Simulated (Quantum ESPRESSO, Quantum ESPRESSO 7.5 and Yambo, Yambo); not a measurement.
# Beyond one shot: CaClF (1T monolayer (Janus))

Wanted: G0W0 and self-consistent gaps of CaClF (1T monolayer (Janus)).

Program: Quantum ESPRESSO 7.5 and Yambo 5.3.0. Level of theory: PBE and many-body steps on it, plane waves. Results are calculated unless marked as measured.

## 1. Set-up

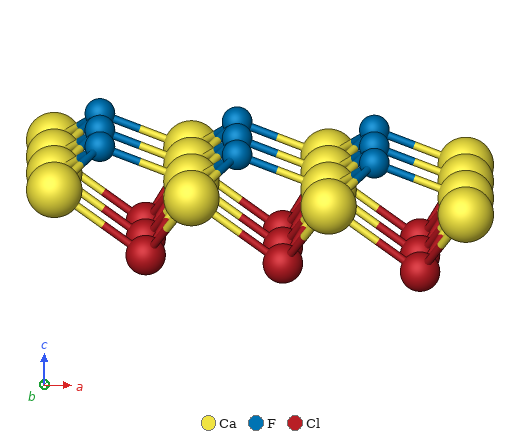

The starting structure, seen nearly edge on (calcium yellow, fluorine blue, chlorine red). 3×3×1 cells are drawn. Some periodic images of atoms are drawn too.

The cell holds 3 atoms: 1 Ca, 1 F and 1 Cl. Its edges and angles: a = 3.806 Å, b = 3.806 Å, c = 15.000 Å, α = 90.0°, β = 90.0°, γ = 120.0°. Vacuum lies along c.

The structure was relaxed with PBE. The runs that relaxed it are not among those shown.

## 2. Empty states on the mesh, 6×6×1 mesh, 100 bands

This step: Quantum ESPRESSO 7.5; DFT, PBE, plane waves, norm-conserving pseudopotentials.

The sums over transitions need many empty states on a uniform mesh; this step solves for them.

File pw.in:

```
&control
  calculation = 'nscf'
  prefix = 'x'
  outdir = 'o'
  pseudo_dir = 'pseudo'
/
&system
  ibrav = 0
  nat = 3
  ntyp = 3
  ecutwfc = 72.0
  nbnd = 100
  force_symmorphic = .true.
/
&electrons
  conv_thr = 1e-9
  electron_maxstep = 80
  diago_full_acc = .true.
  diago_thr_init = 5e-6
/
ATOMIC_SPECIES
  Ca 40.078 Ca.upf
  F 18.998 F.upf
  Cl 35.45 Cl.upf
CELL_PARAMETERS angstrom
  3.8064539157 0.0000000001 0.0000000000
  -1.9032269579 3.2964857893 0.0000000000
  0.0000000000 0.0000000000 15.0000000000
ATOMIC_POSITIONS crystal
  Ca 0.0000000000 0.0000000000 0.5162983873
  F 0.3333333333 0.6666666667 0.5725748169
  Cl 0.6666666667 0.3333333333 0.4111267958
K_POINTS automatic
  6 6 1 0 0 0
```

Launch:

```console
OMP_NUM_THREADS=1 mpirun -n 4 pw.x -nk 4 -in pw.in > pw.out
```

What it wrote:

```text
Program PWSCF v.7.5 starts

     This program is part of the open-source Quantum ESPRESSO suite
     for quantum simulation of materials; please cite
         "P. Giannozzi et al., J. Phys.:Condens. Matter 21 395502 (2009);
         "P. Giannozzi et al., J. Phys.:Condens. Matter 29 465901 (2017);
         "P. Giannozzi et al., J. Chem. Phys. 152 154105 (2020);
     in publications or presentations arising from this work. More details at

     Atomic positions and unit cell read from directory:
     o/x.save/

     Message from routine setup:
[...]
k =-0.0000 0.3849 0.0000 ( 13097 PWs)   bands (ev):

[...]
28.2574  28.5221  29.1998  29.2815  29.6624  29.9162  30.0390  30.4396
    30.6385  30.9586  31.2524  31.3312  31.5227  32.0826  32.1273  32.5331
    32.6297  32.8281  32.8785  33.1908

          k = 0.0000-0.5774 0.0000 ( 13102 PWs)   bands (ev):

     [... further k-points ...]

     highest occupied, lowest unoccupied level (ev):    -4.0302    1.1207

     XML data file, pseudopotentials, collected wavefunctions

=------------------------------------------------------------------------------=
   JOB DONE.
=------------------------------------------------------------------------------=
```

The job ended after 24 s (4 MPI ranks of Arm Neoverse V2, shared host; peak memory 0.76 GiB; 95 s of CPU time).

Numbers from this step:

```
gap                                                           : 5.151 eV
k of the valence top                                          : 0, 0, 0
k of the conduction bottom                                    : 0, 0, 0
least direct gap                                              : 5.151 eV
k points computed                                             : 7
lowest point of the top converged band, above the valence top : 37.22 eV
```

On this mesh the gap is 5.151 eV.

The density comes from a self-consistent run that is not shown.

## 3. Conversion and set-up

This step: Yambo 5.3.0; conversion and set-up on PBE, plane waves, norm-conserving pseudopotentials.

The states are converted to the many-body program's format and the q mesh is built.

Launch:

```console
(cd o/x.save; p2y > p2y.log; mv SAVE ../..); yambo > setup.log
```

What it wrote:

```text
 Yambo, version 5.3.0

 [02] CORE Variables Setup
 =========================

  [02.01] Unit cells
  ==================

  Cell kind             :  HCP
  Atoms in the cell     :  Ca  F  Cl
  number of Ca atoms    :  1
  number of F  atoms    :  1
  number of Cl atoms    :  1

  List of atomic masses
  Mass of Ca    :  40.07800
  Mass of F     :  18.99800
  Mass of Cl    :  35.45000

  List of atomic coordinates    : [cc]
  Ca1       :   0.00000   0.00000  14.63494  order 1
  F1       : -0.42265E-09   4.1530       16.230      order 2
[...]
BZ  Q-points                                      :   36

 K/Q-points units:
 rlu = crystal or reduced units; cc = cartesian coordinates; iku = interal k-units

 Q [1]          [rlu]:  0.000000  0.000000  0.000000
 Q [2]          [rlu]:  0.59355E-17  0.16667       0.0000
 Q [3]          [rlu]:  0.11871E-16  0.33333       0.0000
 Q [4]          [rlu]: -0.17807E-16 -0.50000       0.0000
 Q [5]          [rlu]:  0.166667  0.166667  0.000000
 Q [6]          [rlu]:  0.166667  0.333333  0.000000
 Q [7]          [rlu]:  0.333333  0.333333  0.000000

  [03.01] X indexes
  =================

   [03.01.01] Sigma indexes
   ========================

 [06] Game Over & Game summary
```

## 4. G0W0

Now the one-shot GW correction: screening in the RPA, then the self-energy of the levels asked for.

This step: G0W0 on PBE, plane waves, norm-conserving pseudopotentials.

File gw1.in:

```
HF_and_locXC
gw0
dyson
ppa
em1d
rim_cut
rim_w
RandQpts= 3000000
RandGvec= 100 RL
CUTGeo= "slab z"
RandGvecW= 9 RL
EXXRLvcs= 72 Ry
VXCRLvcs= 288 Ry
Chimod= "HARTREE"
% BndsRnXp
 1 | 100 |
%
NGsBlkXp= 8 Ry
% LongDrXp
 1 | 1 | 0 |
%
% GbndRnge
 1 | 100 |
%
DysSolver= "n"
ExtendOut
PPAPntXp= 27.21138 eV
% QPkrange
 1 | 7 | 7 | 17 |
%
```

Launch:

```console
OMP_NUM_THREADS=1 mpirun -n 4 yambo -F gw1.in -J gw1 -C gw1 > gw1.log
```

What it wrote:

```text
 Yambo, version 5.3.0

 [02] CORE Variables Setup
 =========================

  [... cell, symmetries and grids as in the set-up ...]

  [02.05] Energies & Occupations
  ==============================

  [X] === General ===
  [X] Electronic Temperature                        :  0.000000  0.000000 [eV K]
  [X] Bosonic    Temperature                        :  0.000000  0.000000 [eV K]
  [X] Finite Temperature mode                       : no
  [X] El. density                                   :  0.12751E+24 [cm-3]
  [X] Fermi Level                                   : -4.030208 [eV]

  [X] === Gaps and Widths ===
  [X] Conduction Band Min                           :  5.150932 [eV]
  [X] Valence Band Max                              :  0.000000 [eV]
  [X] Filled Bands                                  :  12
  [X] Empty Bands                                   :   13  100
  [X] Direct Gap                                    :  5.150932 [eV]
  [X] Direct Gap localized at k                     :  1
  [X] Indirect Gap                                  :  5.150932 [eV]
  [X] Indirect Gap between kpts                     :  1  1
  [X] Last valence band width                       :  0.613013 [eV]
  [X] 1st conduction band width                     :  1.288555 [eV]

 [03] Transferred momenta grid and indexing
 ==========================================

 IBZ Q-points                                      :   7
 BZ  Q-points                                      :   36

 K/Q-points units:
 rlu = crystal or reduced units; cc = cartesian coordinates; iku = interal k-units

 Q [1]          [rlu]:  0.000000  0.000000  0.000000
 Q [2]          [rlu]:  0.59355E-17  0.16667       0.0000
 Q [3]          [rlu]:  0.11871E-16  0.33333       0.0000
 Q [4]          [rlu]: -0.17807E-16 -0.50000       0.0000
 Q [5]          [rlu]:  0.166667  0.166667  0.000000
 Q [6]          [rlu]:  0.166667  0.333333  0.000000
 Q [7]          [rlu]:  0.333333  0.333333  0.000000

 [04] Coloumb potential Random Integration (RIM)
 ===============================================

 Performing RIM of v_slab

  [04.01] RIM initialization
  ==========================

  * Diagonal components only detected *

  8 x (sBL volume)        :  0.043398 [a.u.]
  sBZ random points       :  3000000
  Points outside the sBZ  :  24001124
  RL volume               :  0.195290 [a.u.]
  Integrated volume       :  0.195281 [a.u.]

  [04.02] RIM integrals
  =====================

  Gamma point sphere radius             :  0.039472 [a.u.]
  Points outside the sphere             :  2398760
  [Int_sBZ(q=0) 1/q^2]*(Vol_sBZ)^(-1/3) =:  7.498686
                                 should be <:  7.795600

  Summary of Coulomb integrals for non-metallic bands |Q|[au] RIM/Bare

  Q [1] 0.100000E-4 0.961913 * Q [2] 0.168104 1.001884
  Q [5] 0.291165 1.025562 * Q [3] 0.336208 1.024165
  Q [6] 0.444762 1.017687 * Q [4] 0.504313 1.014736
  Q [7] 0.582330 1.011213
  Non-periodic chartesian directions : none
  Optical renormalization            :  28.34589 [au]
  Polarizability dimension           : length

 [05] Coloumb potential CutOffslab
 =================================

 Cut directionsZ
 Slab Cutoff:Z
 Symmetry test passed : yes

 [06] Dipoles
 ============

  [06.01] Setup: observables and procedures
  =========================================

 [07] Dynamic Dielectric Matrix (PPA)
 ====================================

 [WR./gw1//ndb.pp]---------------------------------------------------------------
  Brillouin Zone Q/K grids (IBZ/BZ)                :    7   36    7   36
  RL vectors                                       :  15819 [WF]
  Coulomb cutoff potential                         : slab z
  Electronic Temperature                           :  0.000000 [K]
  Bosonic    Temperature                           :  0.000000 [K]
  PPA    diel. fun.  energies                      : Perdew, Burke & Ernzerhof(X)+Perdew, Burke & Ernzerhof(C)
  wavefunctions                                    : Perdew, Burke & Ernzerhof(X)+Perdew, Burke & Ernzerhof(C)
[...]
<8|nlXC|8> = -28.49816 -0.30608E-16 <8|lXC|8> = -21.00246  0.37763E-15
 <9|nlXC|9> = -27.25667  0.70454E-17 <9|lXC|9> = -19.74858  0.75527E-15
 <10|nlXC|10> = -19.31951 -0.10996E-16 <10|lXC|10> = -14.40076  0.18882E-15
 <11|nlXC|11> = -19.28955  0.25131E-17 <11|lXC|11> = -14.83698  0.37763E-15
 <12|nlXC|12> = -19.28955 -0.16094E-16 <12|lXC|12> = -14.83698  0.37763E-15
[...]
Corrections @ K [2] :  [eV]
[...]
Corrections @ K [3] :  [eV]
[...]
Corrections @ K [4] :  [eV]
[...]
Corrections @ K [5] :  [eV]
[...]
Corrections @ K [6] :  [eV]
[...]
Corrections @ K [7] :  [eV]
[...]
<15|nlXC|15> = -7.920676 -0.14459E-17 <15|lXC|15> = -15.15199 -0.47204E-16
 <16|nlXC|16> = -8.000298 -0.28225E-18 <16|lXC|16> = -15.23790 -0.26552E-16
 <17|nlXC|17> = -8.776605  0.18761E-18 <17|lXC|17> = -16.51704 -0.23602E-16

  [08.01] Hartree-Fock occupations report
  =======================================

  [Hartree-Fock] === General ===
  [Hartree-Fock] Electronic Temperature             :  0.000000  0.000000 [eV K]
  [Hartree-Fock] Bosonic    Temperature             :  0.000000  0.000000 [eV K]
  [Hartree-Fock] Finite Temperature mode            : no
  [Hartree-Fock] El. density                        :  0.12751E+24 [cm-3]
  [Hartree-Fock] Fermi Level                        : -4.030208 [eV]

  [Hartree-Fock] === Gaps and Widths ===
  [Hartree-Fock] Conduction Band Min                :  8.188493 [eV]
  [Hartree-Fock] Valence Band Max                   : -4.452572 [eV]
  [Hartree-Fock] Filled Bands                       :  12
  [Hartree-Fock] Empty Bands                        :   13  100
  [Hartree-Fock] Direct Gap                         :  12.64106 [eV]
  [Hartree-Fock] Direct Gap localized at k          :  1
  [Hartree-Fock] Indirect Gap                       :  12.64106 [eV]
  [Hartree-Fock] Indirect Gap between kpts          :  1  1
  [Hartree-Fock] Last valence band width            :  0.761949 [eV]
  [Hartree-Fock] 1st conduction band width          :  4.397188 [eV]

 [09] Dyson equation: Newton solver
 ==================================

  [09.01] RIM-W interpolation
  ===========================

  [WARNING] RIM-W works only for 2D semiconductors with slab cutoff
  Found compatible q grid: 2D
  q_min[ 1 ]:  0.16667      0.41685E-11   0.0000     [rlu]
   0.166667  0.083333  0.000000 [iku]
  q_min[ 2 ]:  0.59355E-17  0.16667       0.0000     [rlu]
  -0.50559E-11  0.16667       0.0000     [iku]
  G-vectors :   9
  G-vectors loaded:   63
  Number of interpolated frequencies:  2

  Evaluating coefficients q = 0
  Evaluating coefficients q = 0

  [09.02] RIM-W integrals
  =======================

  8 x (sBL volume)        :  0.043398 [a.u.]
  sBZ random points       :  3000000
  Points outside the sBZ  :  24001124
  RL volume               :  0.195290 [a.u.]
  Integrated volume       :  0.195281 [a.u.]

  [09.03] RIM integrals
  =====================

  Comparison between head Wc = W - v averages: < Wc > [au] RIM-W/RIM

   < -Wc [Q = 1] > 0.982882E-2 0.477925E-5 * < -Wc [Q = 2] > 0.002549 0.002454
   < -Wc [Q = 3] > 0.537349E-3 0.529360E-3 * < -Wc [Q = 4] > 0.194632E-3 0.192938E-3
   < -Wc [Q = 5] > 0.758594E-3 0.745748E-3 * < -Wc [Q = 6] > 0.269385E-3 0.266964E-3
   < -Wc [Q = 7] > 0.134386E-3 0.133737E-3

  Comparison between head Wc = W - v averages: < Wc > [au] RIM-W/RIM

   < -Wc [G = 1,G`=0] > 0.982882E-2 0.477925E-5 * < -Wc [G = 2,G`=0] >-0.001073 0.000000
   < -Wc [G = 3,G`=0] >-0.001073 0.000000 * < -Wc [G = 4,G`=0] > 0.475442E-4  0.00000
   < -Wc [G = 5,G`=0] > 0.475527E-4  0.00000 * < -Wc [G = 6,G`=0] > 0.213971E-4  0.00000
   < -Wc [G = 7,G`=0] > 0.213833E-4  0.00000 * < -Wc [G = 8,G`=0] >-0.110512E-4  0.00000
   < -Wc [G = 9,G`=0] >-0.110490E-4  0.00000

 [10] G0W0 (W PPA)
 =================

 [  GW  ] Bands range     :    1  100
 [GW/PPA] G damping       :  0.100000 [eV]

 QP @ state[ 1 ] K range:   1   7
 QP @ state[ 1 ] b range:   7  17

  Sc/G bands                                       :    1  100
  Sc/G damping                                     :  0.100000 ev
  Sc bands terminator                              : no
  Sx RL components                                 :  13109

  QP @ state[ 1 ] K range                          :   1   7
  QP @ state[ 1 ] b range                          :   7  17
  GF energies kind                                 : Perdew, Burke & Ernzerhof(X)+Perdew, Burke & Ernzerhof(C)
  GF WF`s kind                                     : Perdew, Burke & Ernzerhof(X)+Perdew, Burke & Ernzerhof(C)
  Xs energies kind                                 : Perdew, Burke & Ernzerhof(X)+Perdew, Burke & Ernzerhof(C)
  Xs WF`s kind                                     : Perdew, Burke & Ernzerhof(X)+Perdew, Burke & Ernzerhof(C)

 [14] Game Over & Game summary
```

Numbers from this step:

```yaml
g0w0_gap_on_the_mesh: 8.539 eV
starting_gap_on_the_mesh: 5.151 eV
k_of_the_valence_top: 0, 0, 0
k_of_the_conduction_bottom: 0, 0, 0
least_direct_g0w0_gap_on_the_computed_points: 8.539 eV
z_at_the_valence_top: 0.8347
z_at_the_conduction_bottom: 0.9169
```

The gap on the mesh goes from 5.15 eV to 8.54 eV, a correction of +3.39 eV.

(Part 1 of 2 ends here.)

[Paths, hosts, dates, memory and timing lines, banners, echoed tables and standing remarks are left out of the program output.]

[Logs are printed without paths, hosts, clocks, repeated set-up lines and the standing remarks that a program may print on its own settings, such as how far it seeks lower states.]

[Runs of the session that timed out or met a known fault of the program may be left out.]

[Hosts, paths, dates, database ids (printed as entryN), source tags and the programs' standing remarks are cut or masked in the printed files.]
